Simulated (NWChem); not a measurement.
# C$_{2}$H$_{6}$O (charge +1): single-point calculation

The run: single-point calculation of C$_{2}$H$_{6}$O, charge +1, multiplicity 2. Method and program: M06-2X/def2-TZVP, UKS (NWChem 7.3.0).

The geometry is that of the parent species in another charge or spin state. The geometry comes from this level: PBE0-D4/def2-TZVP.

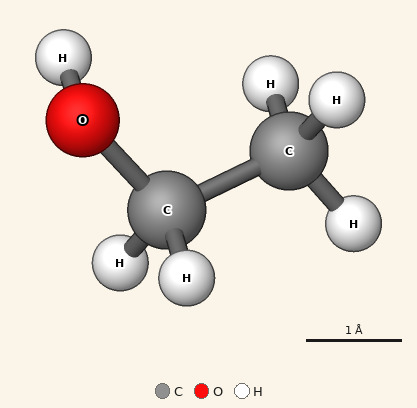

**Figure 1.** The structure as given in the input (ball-and-stick view, seen at a tilt).

## Results in brief

- outcome: converged
- total energy: −154.632649 hartree
- ⟨S²⟩: 0.755
- hardware: 1 thread of Intel Xeon (Granite Rapids), 16 GiB of memory available, shared host
- wall time: 97 s
- peak memory: 0.12 GiB

## Input
```
START c2h6o
memory stack 880 mb heap 220 mb global 1100 mb
charge 1
GEOMETRY units angstroms noautosym nocenter noautoz
load c2h6o.xyz
END
BASIS spherical bse
* library def2-TZVP
END
DFT
xc m06-2x
mult 2
grid fine
convergence energy 1e-08
maxiter 100
mulliken
print low
END
TASK dft energy
```

## File c2h6o.xyz
```
9

C     -0.536400     0.571600    -0.468400
C      0.307400    -0.600000    -0.015300
O      1.205500    -0.261400     1.021600
H     -1.182000     0.285400    -1.302900
H      0.097600     1.400900    -0.789000
H     -1.181600     0.928100     0.340800
H      0.932300    -0.956600    -0.837500
H     -0.337800    -1.437600     0.285600
H      0.695000     0.069600     1.765000
```

Launch command:
```bash
nwchem c2h6o.nw > c2h6o.out
```

## Output
```
Northwest Computational Chemistry Package (NWChem) 7.3.0
             --------------------------------------------------------

           Job information
           ---------------

    nwchem branch   = 7.3.0
    use scalapack   = T
    input           = c2h6o.nw
    prefix          = c2h6o.
    data base       = ./c2h6o.db
    status          = startup
    nproc           =        1

           Memory information
           ------------------

    heap     =     28835836 doubles =      220.0 Mbytes
    stack    =    115343361 doubles =      880.0 Mbytes
    global   =    144179200 doubles =     1100.0 Mbytes (distinct from heap & stack)
    total    =    288358397 doubles =     2200.0 Mbytes
    verify   = yes
    hardfail = no

           Directory information
           ---------------------

  0 permanent = .
  0 scratch   = .

                                NWChem Input Module
                                -------------------

 Scaling coordinates for geometry "geometry" by  1.889725989
 (inverse scale =  0.529177249)

                             Geometry "geometry" -> ""
                             -------------------------

 Output coordinates in angstroms (scale by  1.889725989 to convert to a.u.)

  No.       Tag          Charge          X              Y              Z
 ---- ---------------- ---------- -------------- -------------- --------------
    1 C                    6.0000    -0.53640000     0.57160000    -0.46840000
    2 C                    6.0000     0.30740000    -0.60000000    -0.01530000
    3 O                    8.0000     1.20550000    -0.26140000     1.02160000
    4 H                    1.0000    -1.18200000     0.28540000    -1.30290000
    5 H                    1.0000     0.09760000     1.40090000    -0.78900000
    6 H                    1.0000    -1.18160000     0.92810000     0.34080000
    7 H                    1.0000     0.93230000    -0.95660000    -0.83750000
    8 H                    1.0000    -0.33780000    -1.43760000     0.28560000
    9 H                    1.0000     0.69500000     0.06960000     1.76500000

      Atomic Mass
      -----------

      C                 12.000000
      O                 15.994910
      H                  1.007825

 Effective nuclear repulsion energy (a.u.)      81.9676460330

            Nuclear Dipole moment (a.u.)
            ----------------------------
        X                 Y               Z
 ---------------- ---------------- ----------------
    13.7827164977    -3.7261617043     8.9433172136

            XYZ format geometry
            -------------------
     9
 geometry
 C                    -0.53640000     0.57160000    -0.46840000
 C                     0.30740000    -0.60000000    -0.01530000
 O                     1.20550000    -0.26140000     1.02160000
 H                    -1.18200000     0.28540000    -1.30290000
 H                     0.09760000     1.40090000    -0.78900000
 H                    -1.18160000     0.92810000     0.34080000
 H                     0.93230000    -0.95660000    -0.83750000
 H                    -0.33780000    -1.43760000     0.28560000
 H                     0.69500000     0.06960000     1.76500000

 ==============================================================================
                                internuclear distances
 ------------------------------------------------------------------------------
       center one      |      center two      | atomic units |  angstroms
 ------------------------------------------------------------------------------
    2 C                |   1 C                |     2.85964  |     1.51326
    3 O                |   2 C                |     2.67007  |     1.41294
    4 H                |   1 C                |     2.06586  |     1.09321
    5 H                |   1 C                |     2.06359  |     1.09201
    6 H                |   1 C                |     2.06852  |     1.09461
    7 H                |   2 C                |     2.06463  |     1.09255
    8 H                |   2 C                |     2.07732  |     1.09927
    9 H                |   3 O                |     1.81533  |     0.96063
 ------------------------------------------------------------------------------
                         number of included internuclear distances:          8
 ==============================================================================

 ==============================================================================
                                 internuclear angles
 ------------------------------------------------------------------------------
        center 1       |       center 2       |       center 3       |  degrees
 ------------------------------------------------------------------------------
    2 C                |   1 C                |   4 H                |   110.80
    2 C                |   1 C                |   5 H                |   110.62
    2 C                |   1 C                |   6 H                |   111.07
    4 H                |   1 C                |   5 H                |   108.52
    4 H                |   1 C                |   6 H                |   107.55
    5 H                |   1 C                |   6 H                |   108.17
    1 C                |   2 C                |   3 O                |   112.87
    1 C                |   2 C                |   7 H                |   110.26
    1 C                |   2 C                |   8 H                |   110.16
    3 O                |   2 C                |   7 H                |   105.48
    3 O                |   2 C                |   8 H                |   110.78
    7 H                |   2 C                |   8 H                |   107.04
    2 C                |   3 O                |   9 H                |   108.22
 ------------------------------------------------------------------------------
                            number of included internuclear angles:         13
 ==============================================================================

 Summary of "ao basis" -> "" (spherical)
 ------------------------------------------------------------------------------
       Tag                 Description            Shells   Functions and Types
 ---------------- ------------------------------  ------  ---------------------
 *                         def2-TZVP                  on all atoms

                                 NWChem DFT Module
                                 -----------------

                      Basis "ao basis" -> "ao basis" (spherical)
                      -----
  [basis functions not shown]

 Summary of "ao basis" -> "ao basis" (spherical)
 ------------------------------------------------------------------------------
       Tag                 Description            Shells   Functions and Types
 ---------------- ------------------------------  ------  ---------------------
 C                         def2-TZVP                11       31   5s3p2d1f
 O                         def2-TZVP                11       31   5s3p2d1f
 H                         def2-TZVP                 4        6   3s1p

  Caching 1-el integrals
   Time after variat. SCF:      0.4

     ---------------------------------------------
      Total Density - Mulliken Population Analysis
     ---------------------------------------------

    Atom       Charge   Shell Charges
 -----------   ------   -------------------------------------------------------
    1 C    6     6.62   0.86  1.12  0.62  0.67  0.14  1.42  1.43  0.33  0.01  0.03  0.00
    2 C    6     5.99   0.86  1.12  0.60  0.65  0.11  1.16  1.16  0.20  0.02  0.10  0.01
    3 O    8     8.71   0.80  1.18  0.65  0.94  0.22  2.19  2.14  0.55  0.00  0.02  0.00
    4 H    1     0.70   0.22  0.39  0.06  0.02
    5 H    1     0.64   0.20  0.35  0.06  0.02
    6 H    1     0.65   0.21  0.36  0.06  0.02
    7 H    1     0.64   0.20  0.35  0.06  0.02
    8 H    1     0.58   0.18  0.32  0.05  0.02
    9 H    1     0.47   0.18  0.22  0.03  0.04

     --------------------------------------------
      Spin Density - Mulliken Population Analysis
     --------------------------------------------

    Atom       Charge   Shell Charges
 -----------   ------   -------------------------------------------------------
    1 C    6     0.19   0.00 -0.00  0.00  0.00 -0.00  0.09  0.08  0.01  0.00  0.01  0.00
    2 C    6     0.29   0.00 -0.00  0.00 -0.00  0.00  0.14  0.12  0.02  0.00  0.01  0.00
    3 O    8     0.11   0.00 -0.00  0.00  0.00  0.00  0.06  0.04  0.01  0.00  0.00  0.00
    4 H    1     0.00   0.00  0.00  0.00  0.00
    5 H    1     0.09   0.03  0.05  0.01  0.00
    6 H    1     0.07   0.02  0.04  0.01  0.00
    7 H    1     0.10   0.03  0.05  0.01  0.00
    8 H    1     0.15   0.05  0.08  0.01  0.00
    9 H    1     0.01   0.00  0.00  0.00  0.00
   Time prior to 1st pass:      0.4

           Memory utilization after 1st SCF pass:
           Heap Space remaining (MW):        0.00                 102
          Stack Space remaining (MW):      115.34           115341996

   convergence    iter        energy       DeltaE   RMS-Dens  Diis-err    time
 ---------------- ----- ----------------- --------- --------- ---------  ------
 d= 0,ls=0.0,diis     1   -154.4246504433 -2.36D+02  4.54D-03  4.38D-01     4.8
                                                     5.38D-03  4.35D-01
 d= 0,ls=0.0,diis     2   -154.2422571705  1.82D-01  3.18D-03  1.11D+00     9.0
                                                     3.32D-03  8.49D-01
 d= 0,ls=0.0,diis     3   -154.6109087640 -3.69D-01  3.94D-04  9.77D-03    13.2
                                                     8.97D-04  1.55D-02
 d= 0,ls=0.0,diis     4   -154.6200049026 -9.10D-03  2.79D-04  9.40D-03    18.0
                                                     4.05D-04  6.28D-03
 d= 0,ls=0.0,diis     5   -154.6249380887 -4.93D-03  2.29D-04  2.39D-03    23.3
                                                     5.17D-04  1.43D-03
  Resetting Diis
 d= 0,ls=0.0,diis     6   -154.6283995796 -3.46D-03  2.07D-04  9.07D-04    28.8
                                                     5.71D-04  6.73D-04
 d= 0,ls=0.0,diis     7   -154.6309588609 -2.56D-03  7.83D-05  1.75D-04    34.5
                                                     2.02D-04  2.29D-04
 d= 0,ls=0.0,diis     8   -154.6315574605 -5.99D-04  2.65D-05  6.72D-05    40.8
                                                     1.19D-04  1.72D-04
 d= 0,ls=0.0,diis     9   -154.6318407887 -2.83D-04  9.64D-05  8.05D-05    46.9
                                                     3.62D-04  1.07D-04
 d= 0,ls=0.0,diis    10   -154.6324459672 -6.05D-04  6.53D-05  3.68D-05    53.1
                                                     2.71D-04  5.10D-05
 d= 0,ls=0.0,diis    11   -154.6326245650 -1.79D-04  9.59D-06  1.80D-05    59.3
                                                     1.28D-05  1.42D-05
 d= 0,ls=0.0,diis    12   -154.6326323115 -7.75D-06  1.42D-05  4.37D-06    65.5
                                                     6.12D-05  4.71D-06
 d= 0,ls=0.0,diis    13   -154.6326466687 -1.44D-05  4.53D-06  2.41D-07    71.8
                                                     1.92D-05  7.54D-07
 d= 0,ls=0.0,diis    14   -154.6326487665 -2.10D-06  2.36D-06  2.44D-07    77.9
                                                     9.17D-06  3.87D-07
 d= 0,ls=0.0,diis    15   -154.6326493580 -5.91D-07  1.35D-06  3.34D-08    84.1
                                                     3.41D-06  4.30D-08
 d= 0,ls=0.0,diis    16   -154.6326494326 -7.46D-08  4.11D-07  2.66D-09    90.3
                                                     8.38D-07  2.55D-09
 d= 0,ls=0.0,diis    17   -154.6326494385 -5.93D-09  1.86D-07  1.23D-09    96.4
                                                     3.71D-07  8.00D-10

         Total DFT energy =     -154.632649438540
      One electron energy =     -364.314973531613
           Coulomb energy =      148.975552126391
    Exchange-Corr. energy =      -21.260874066290
 Nuclear repulsion energy =       81.967646032972

 Numeric. integr. density =       24.999998530879

     Total iterative time =     96.1s

     ---------------------------------------------
      Total Density - Mulliken Population Analysis
     ---------------------------------------------

    Atom       Charge   Shell Charges
 -----------   ------   -------------------------------------------------------
    1 C    6     6.41   0.85  1.12  0.51  0.67  0.19  1.32  1.34  0.37  0.01  0.03  0.00
    2 C    6     6.11   0.85  1.12  0.52  0.66  0.11  1.27  1.23  0.22  0.02  0.10  0.01
    3 O    8     8.00   0.79  1.18  0.62  0.96  0.27  1.82  1.81  0.52  0.00  0.03  0.00
    4 H    1     0.78   0.26  0.44  0.05  0.02
    5 H    1     0.78   0.27  0.44  0.05  0.02
    6 H    1     0.80   0.27  0.45  0.07  0.02
    7 H    1     0.78   0.27  0.45  0.04  0.02
    8 H    1     0.73   0.25  0.41  0.04  0.02
    9 H    1     0.60   0.25  0.30  0.01  0.04

     --------------------------------------------
      Spin Density - Mulliken Population Analysis
     --------------------------------------------

    Atom       Charge   Shell Charges
 -----------   ------   -------------------------------------------------------
    1 C    6     0.13   0.00 -0.00  0.01  0.00  0.01  0.06  0.05 -0.00  0.00  0.00  0.00
    2 C    6     0.03  -0.00  0.00 -0.00 -0.01 -0.02  0.04  0.01 -0.01  0.00  0.01  0.00
    3 O    8     0.73   0.00 -0.00  0.02 -0.01  0.02  0.36  0.30  0.05  0.00 -0.00 -0.00
    4 H    1     0.01   0.00  0.00  0.00  0.00
    5 H    1     0.01   0.00  0.00  0.00  0.00
    6 H    1    -0.00  -0.00 -0.00 -0.00  0.00
    7 H    1    -0.00  -0.00 -0.00  0.00  0.00
    8 H    1     0.12   0.04  0.07  0.01  0.00
    9 H    1    -0.02  -0.01 -0.02 -0.00  0.00

     -------------------------------------------
      Total Density - Lowdin Population Analysis
     -------------------------------------------

    Atom       Charge   Shell Charges
 -----------   ------   -------------------------------------------------------
    1 C    6     6.23   0.91  1.04  0.37  0.36  0.17  1.14  1.41  0.58  0.02  0.22  0.03
    2 C    6     6.25   0.91  1.04  0.37  0.34  0.16  1.10  1.30  0.48  0.03  0.45  0.07
    3 O    8     7.61   0.88  1.09  0.56  0.59  0.29  1.68  1.73  0.72  0.00  0.07  0.00
    4 H    1     0.83   0.25  0.38  0.14  0.06
    5 H    1     0.84   0.25  0.38  0.14  0.06
    6 H    1     0.85   0.25  0.39  0.15  0.06
    7 H    1     0.83   0.26  0.38  0.13  0.06
    8 H    1     0.79   0.24  0.36  0.13  0.06
    9 H    1     0.76   0.24  0.29  0.08  0.15

     ------------------------------------------
      Spin Density - Lowdin Population Analysis
     ------------------------------------------

    Atom       Charge   Shell Charges
 -----------   ------   -------------------------------------------------------
    1 C    6     0.10   0.00  0.00  0.00  0.00  0.00  0.06  0.04 -0.00  0.00  0.00  0.00
    2 C    6     0.13  -0.00 -0.00 -0.00 -0.00 -0.00  0.04  0.03 -0.00  0.00  0.05  0.01
    3 O    8     0.66   0.00  0.00  0.01  0.00 -0.00  0.35  0.26  0.05  0.00  0.00  0.00
    4 H    1     0.01   0.00  0.00  0.00  0.00
    5 H    1     0.01   0.00  0.00  0.00  0.00
    6 H    1    -0.00  -0.00 -0.00 -0.00  0.00
    7 H    1     0.00   0.00  0.00 -0.00  0.00
    8 H    1     0.08   0.04  0.04  0.01 -0.00
    9 H    1     0.00  -0.01 -0.01 -0.00  0.02

     --------------------------
     Expectation value of S2:
     --------------------------
      <S2> =      0.7553 (Exact =     0.7500)

 Task  times  cpu:       96.4s     wall:       96.4s
 Total times  cpu:       96.5s     wall:       96.5s
```

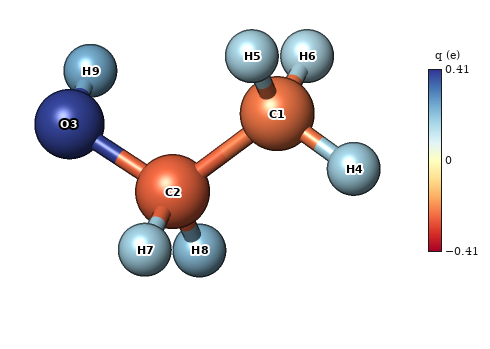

**Figure 2.** Löwdin charges, as the colour of each atom (ball-and-stick view, seen at a tilt; atoms are numbered from 1 in the order of the input). By element: C −0.25 to −0.23, O +0.39 and H +0.15 to +0.24 e.
